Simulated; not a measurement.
**YZn3: a trial structure relaxed**

Aim: relax YZn3 from this start, A15 type (Pm-3n, No. 223), and see where it ends.

Computed with an electronic-structure code (DFT PBE, scalar-relativistic, plane waves, PAW, unless a step's input says otherwise).

### 1 Starting point

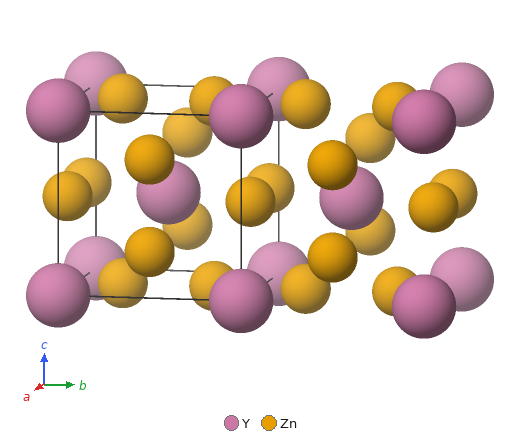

Start, viewed slightly off an axis; yttrium pink, zinc amber. 1×2×1 cells are drawn. Atoms on the faces are drawn again on the opposite ones.

As a file:

```
CELL_PARAMETERS angstrom
5.33471 0.00000 0.00000
0.00000 5.33471 0.00000
0.00000 0.00000 5.33471
ATOMIC_POSITIONS crystal
Y 0.00000 0.00000 0.00000
Y 0.50000 0.50000 0.50000
Zn 0.00000 0.50000 0.25000
Zn 0.00000 0.50000 0.75000
Zn 0.25000 0.00000 0.50000
Zn 0.75000 0.00000 0.50000
Zn 0.50000 0.75000 0.00000
Zn 0.50000 0.25000 0.00000
```

### 2 Probe: one point at the start

input.yaml reads:

```yaml
crystal:
  lattice:
    - [5.3347142876, 0.0, 0.0]
    - [0.0, 5.3347142876, 0.0]
    - [0.0, 0.0, 5.3347142876]
  atoms:
    - { symbol: "Y", position: [0.0, 0.0, 0.0] }
    - { symbol: "Y", position: [0.5, 0.5, 0.5] }
    - { symbol: Zn, position: [0.0, 0.5, 0.25] }
    - { symbol: Zn, position: [0.0, 0.5, 0.75] }
    - { symbol: Zn, position: [0.25, 0.0, 0.5] }
    - { symbol: Zn, position: [0.75, 0.0, 0.5] }
    - { symbol: Zn, position: [0.5, 0.75, 0.0] }
    - { symbol: Zn, position: [0.5, 0.25, 0.0] }
basis:
  ecutwfc: 420
kpoints:
  mp_grid: { grid: [4, 4, 4] }
hamiltonian:
  xc: pbe
scf:
  occupations: { method: gaussian, width: 0.1 }
  lower_state_search: "off"
output:
  forces: true
  stress: true
  eigenvalues: true
```

Run with:

```console
dft run input.yaml --threads 1 --pin off --max-ram 2560MiB --backend cpu --events-out ev --progress --plain --runs-dir out
```

The program printed (excerpt; [...] marks lines left out):

```text
[...]
SCF converged after 7 iterations
Free energy (F): -27612.162351 eV
[...]
E sigma→0 (E₀):  -27612.144098 eV
Entropy (-TS):   -0.036506 eV (-4.563 meV/atom)
Fermi energy:    10.589862 eV
[...]
--- Forces (eV/Å), atoms counted from 1 ---
  atom   1  Y      0.00000000     0.00000000    -0.00000000
  atom   2  Y      0.00000000    -0.00000000    -0.00000000
  atom   3  Zn     0.00000000     0.00000000     0.00000000
  atom   4  Zn     0.00000000     0.00000000     0.00000000
  atom   5  Zn    -0.00000000    -0.00000000     0.00000000
  atom   6  Zn    -0.00000000     0.00000000     0.00000000
  atom   7  Zn     0.00000000    -0.00000000     0.00000000
  atom   8  Zn    -0.00000000    -0.00000000     0.00000000
[...]
--- Stress (GPa, compression-positive) ---
        3.698326       0.000000       0.000000
        0.000000       3.698326       0.000000
        0.000000       0.000000       3.698326
  P = ⅓ Tr σ = 3.6983 GPa (36.983 kbar)
--- Band table (eV; the first three rows and the last of 10) ---
[...]
```

Wall time 4.8 s (1 thread of Arm Neoverse V2, shared host); peak memory 0.41 GiB.

Read-out: pressure 3.7 GPa, largest force 0.00 eV/Å, gap on this mesh none (metal). By this gap the next run takes a mesh of 8×8×8.

[end of part 1 of 3]
